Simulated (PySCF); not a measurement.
**Spin–spin coupling calculation of C4H7FN2Si**

System: C4H7FN2Si, SMILES C[SiH2]n1cncc1F.
Method: PBE0/6-31G indirect spin-spin coupling, non-relativistic, gas phase (PySCF 2.14.0).

Some settings of this run were made unusual or wrong on purpose. The geometry comes from this level: GFN2-xTB, altered.

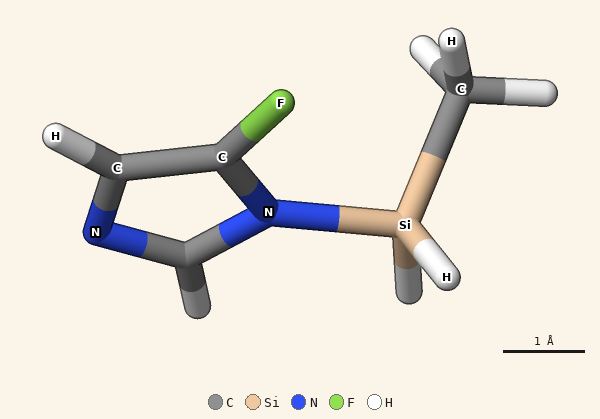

The input geometry (stick view, seen at a tilt). Bond lengths as drawn: C–C 1.32 Å, C–F 1.30 Å, C–H 1.04 to 1.06 Å, C–N 1.26 to 1.33 Å, C–Si 1.84 Å, H–Si 1.42 Å and N–Si 1.71 Å.

**The input**
```
{"job": {"kind": "j", "xc": "PBE0", "basis": "6-31G", "scf": {"max_cycle": 67}}, "charge": 0, "multiplicity": 1}
C     -2.181643     0.318504     0.524091
Si    -1.123758    -0.373584    -0.806804
N      0.511160    -0.262708    -0.301155
C      1.431530    -1.206877    -0.178463
N      2.550686    -0.768502     0.190576
C      2.405581     0.541260     0.329897
C      1.160210     0.843258     0.028900
F      0.537816     1.981580     0.012394
H     -2.030747    -0.182133     1.440701
H     -1.977522     1.341200     0.682483
H     -3.201128     0.231465     0.274268
H     -1.291238    -1.767866    -1.004094
H     -1.204938     0.364150    -2.016720
H      1.220922    -2.205227    -0.370825
H      3.188788     1.153229     0.628178
```

The first line tells a small driver script what to run in PySCF; the rest is the geometry in Å.

Run on 1 CPU thread, shared host.

Launched with:
```bash
OMP_NUM_THREADS=1 python <driver script> task.json out
```

**Log**
```
final grid: 127952 points
cycle   1  E = -654.6613025078  dE =  2.156e+00  |g| = 6.151e-01  |ddm| = 4.087e+00
cycle   2  E = -654.5735343190  dE =  8.777e-02  |g| = 8.859e-01  |ddm| = 1.741e+00
cycle   3  E = -654.7489107404  dE = -1.754e-01  |g| = 1.445e-01  |ddm| = 1.055e+00
cycle   4  E = -654.7532280876  dE = -4.317e-03  |g| = 4.182e-02  |ddm| = 1.697e-01
cycle   5  E = -654.7535993754  dE = -3.713e-04  |g| = 9.716e-03  |ddm| = 5.121e-02
cycle   6  E = -654.7536217663  dE = -2.239e-05  |g| = 2.020e-03  |ddm| = 1.289e-02
cycle   7  E = -654.7536226951  dE = -9.288e-07  |g| = 6.608e-04  |ddm| = 2.899e-03
cycle   8  E = -654.7536228039  dE = -1.089e-07  |g| = 1.317e-04  |ddm| = 8.197e-04
cycle   9  E = -654.7536228080  dE = -4.036e-09  |g| = 4.213e-05  |ddm| = 1.794e-04
cycle  10  E = -654.7536228085  dE = -4.918e-10  |g| = 1.267e-05  |ddm| = 6.406e-05
converged SCF energy = -654.7536228085

Indirect spin-spin couplings (Hz)
  i      j    bonds     total        FC       PSO       DSO        SD
  0 C    1 Si   1    -62.207   -62.910     1.935    -0.098    -1.134
  0 C    2 N    2     -0.962    -0.923    -0.007    -0.012    -0.018
  0 C    3 C    3      0.774     0.806     0.014    -0.046         -
  0 C    5 C    4      0.251     0.294     0.009    -0.052         -
  0 C    6 C    3     -0.136    -0.135    -0.018     0.017         -
  0 C    7 F    4      3.988     4.111    -0.255     0.139    -0.007
  0 C    8 H    1    135.760   133.351     1.526     0.883         -
  0 C    9 H    1    137.246   134.879     1.455     0.912         -
  0 C   10 H    1    130.370   127.908     1.607     0.854         -
  0 C   11 H    2      1.472     1.744     0.006    -0.278         -
  0 C   12 H    2      4.630     4.880     0.009    -0.259         -
  0 C   13 H    4     -0.285    -0.148     0.058    -0.195         -
  0 C   14 H    5     -0.292    -0.139     0.085    -0.238         -
  1 Si   2 N    1     13.003    13.293    -0.912     0.076     0.546
  1 Si   3 C    2     -1.889    -1.987     0.126     0.011    -0.039
  1 Si   4 N    3     -0.493    -0.539     0.013    -0.029     0.061
  1 Si   5 C    3     -1.643    -1.456    -0.179     0.069    -0.077
  1 Si   6 C    2     -0.651    -0.676     0.020    -0.006     0.011
  1 Si   7 F    3      0.138    -0.014     0.357    -0.059    -0.147
  1 Si   8 H    2     10.492    10.171     0.345     0.090    -0.114
  1 Si   9 H    2     10.697    10.426     0.327     0.072    -0.128
  1 Si  10 H    2      5.842     5.695     0.258     0.097    -0.208
  1 Si  11 H    1   -194.421  -195.251     1.677    -0.441    -0.405
  1 Si  12 H    1   -201.979  -202.908     1.839    -0.448    -0.462
  1 Si  13 H    3     -1.411    -1.419    -0.011    -0.007     0.025
  2 N    3 C    1    -14.170   -16.642     2.762    -0.174    -0.117
  2 N    4 N    2     -1.090    -0.345    -0.806     0.002     0.060
  2 N    5 C    2     -7.586    -7.481     0.075    -0.019    -0.162
  2 N    6 C    1    -23.196   -25.552     2.707    -0.202    -0.149
  2 N    7 F    2     -7.577   -14.794     7.635    -0.049    -0.369
  2 N    8 H    3     -0.393    -0.343     0.016    -0.073     0.006
  2 N    9 H    3     -0.132    -0.112     0.018    -0.047     0.009
  2 N   10 H    3     -3.333    -3.457    -0.010     0.137    -0.003
  2 N   11 H    2     -1.546    -1.553     0.053    -0.047     0.000
  2 N   12 H    2     -1.338    -1.325     0.008    -0.025     0.005
  2 N   13 H    2     -8.424    -8.886     0.423     0.053    -0.013
  2 N   14 H    3     -0.930    -1.153    -0.020     0.233     0.010
  3 C    4 N    1     -8.737   -12.879     5.181    -0.133    -0.905
  3 C    5 C    2     -6.243    -6.211    -0.044     0.012         -
  3 C    6 C    2      8.470     7.755     0.630     0.085         -
  3 C    7 F    3     10.277    14.040    -5.755    -0.426     2.418
  3 C    8 H    4     -0.181    -0.148    -0.021    -0.012         -
  3 C    9 H    4     -0.368    -0.166     0.043    -0.245         -
  3 C   11 H    3      2.839     2.751    -0.151     0.239         -
  3 C   12 H    3      1.822     2.084    -0.004    -0.258         -
  3 C   13 H    1    193.765   192.027     0.243     1.496         -
  3 C   14 H    3     12.370    12.888     0.190    -0.707         -
  4 N    5 C    1     -5.087    -8.085     3.383    -0.131    -0.253
  4 N    6 C    2      2.068     1.795     0.052    -0.020     0.241
  4 N    7 F    3      9.066     5.532     2.700     0.173     0.661
  4 N   11 H    4      0.170     0.017     0.041     0.100     0.012
  4 N   13 H    2     -8.541    -9.513     0.789     0.182     0.000
  4 N   14 H    2     -6.798    -7.550     0.622     0.137    -0.006
  5 C    6 C    1     97.466   102.946    -5.905     0.426         -
  5 C    7 F    2     14.005    25.338   -16.078    -0.134     4.878
  5 C   11 H    4     -0.344    -0.064     0.069    -0.350         -
  5 C   13 H    3      8.949     9.592     0.070    -0.713         -
  5 C   14 H    1    178.439   176.704     0.391     1.344         -
  6 C    7 F    1   -210.792  -215.767    -0.044     1.554     3.465
  6 C   10 H    4     -0.331    -0.103     0.044    -0.271         -
  6 C   11 H    3      2.959     3.307     0.049    -0.397         -
  6 C   12 H    3      0.231     0.311    -0.126     0.047         -
  6 C   13 H    3      3.104     3.447     0.236    -0.578         -
  6 C   14 H    2      4.602     5.634    -0.768    -0.263         -
  7 F    8 H    5     -0.432    -0.224    -0.029    -0.115    -0.065
  7 F    9 H    5      3.915     3.130    -1.083     1.710     0.157
  7 F   10 H    5      1.261     1.791     0.134    -0.714     0.050
  7 F   12 H    4      1.536     1.383    -0.350     0.548    -0.045
  7 F   13 H    4     -3.281    -0.804    -0.631    -1.910     0.063
  7 F   14 H    3    -10.465    -8.147    -1.475    -0.580    -0.263
  8 H    9 H    2    -20.797   -19.632     1.125    -2.290         -
  8 H   10 H    2    -21.281   -19.980     1.231    -2.531         -
  8 H   11 H    3      1.359     1.770     0.017    -0.428         -
  8 H   12 H    3      9.097    11.137     0.485    -2.525         -
  8 H   14 H    6     -0.487     0.011     0.252    -0.750         -
  9 H   10 H    2    -21.537   -20.309     1.207    -2.435         -
  9 H   11 H    3      9.927    11.998     0.441    -2.512         -
  9 H   12 H    3      1.654     1.942    -0.008    -0.280         -
  9 H   13 H    5     -0.791     0.037     0.359    -1.187         -
  9 H   14 H    6     -0.492    -0.004     0.222    -0.710         -
 10 H   11 H    3      0.491     1.052     0.077    -0.638         -
 10 H   12 H    3     -0.348     0.178     0.099    -0.625         -
 10 H   13 H    5     -0.723    -0.038     0.273    -0.958         -
 10 H   14 H    6     -0.754     0.003     0.374    -1.131         -
 11 H   12 H    2      0.204     2.305     0.037    -2.138         -
 11 H   13 H    4      1.210    -0.124    -0.521     1.855         -
 11 H   14 H    5     -0.295     0.722     0.440    -1.457         -
 12 H   13 H    4     -1.136    -0.286     0.199    -1.049         -
 12 H   14 H    5     -0.968    -0.184     0.363    -1.148         -
 13 H   14 H    4     -1.939    -0.186     0.844    -2.596         -
```

**What the run reported**

| quantity | value |
| --- | --- |
| outcome | converged |
| total energy | −654.753623 hartree |
| HOMO | −6.63 eV |
| LUMO | 0.82 eV |
| dipole moment | 3.99 D |
| wall time | 17 s |
| peak memory | 0.6 GiB |

Some settings of this run were drawn to be unusual or wrong. It converged; results that depend on the unusual settings are not reference values.

Hardware used: one thread of Arm Neoverse V1. The machine was shared with other jobs.
